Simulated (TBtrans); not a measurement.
# Benzenedithiol-13 between adatoms on two Au(111) faces, 3 x 3 cell: one junction, two ways to compute it

The conductance of benzenedithiol-13 between adatoms on two Au(111) faces, 3 x 3 cell, counted for one cell of the surface net, at zero bias, for electrons of each energy, on one geometry (PBE, SIESTA), by DZP basis; SZP basis. SZ, SZP and DZP are atomic-orbital bases of growing size. The atoms stand where they were built, without relaxation. Spin–orbit coupling is left out. Both spins are treated alike.

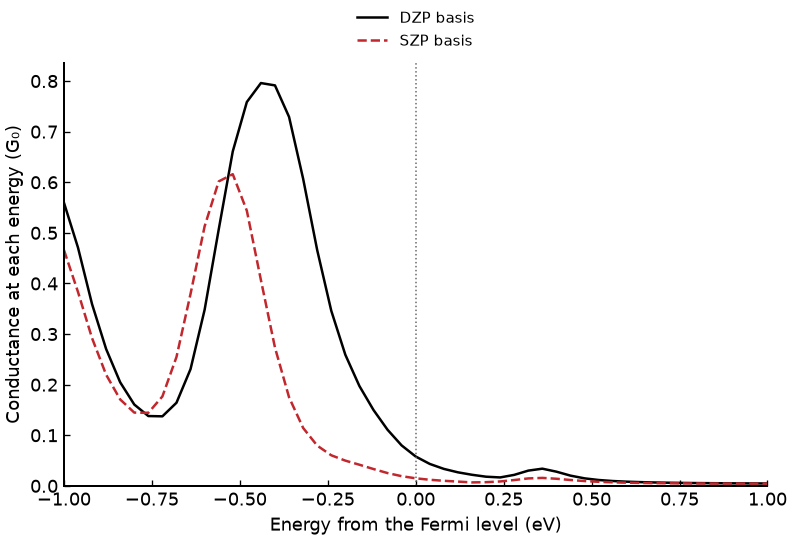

| run | conductance at the Fermi level (G₀ = 2e²/h) |
| --- | --- |
| DZP basis | 0.0578 |
| SZP basis | 0.0147 |

At the Fermi level the largest conductance, 0.0578 G₀ (DZP basis), is 3.9 times the smallest, 0.0147 G₀ (SZP basis). The largest difference from the first one anywhere in the window is 0.55 G₀. Peaks and dips narrower than the step between energies can be missed or misdrawn.

Measured cost of this study's runs, whether or not they are used above (TBtrans, transmission, PBE, H2Au37C3S, 86 atoms, k-mesh 4×4×2, transverse mesh 4×4), all on 4 MPI ranks of Arm Neoverse V1, shared host:

| basis | wall time |
| --- | --- |
| DZP | 30 min |
| SZP | 10 min |

Each time is that of one step. Some steps read the files of earlier runs, which need not all be listed here.
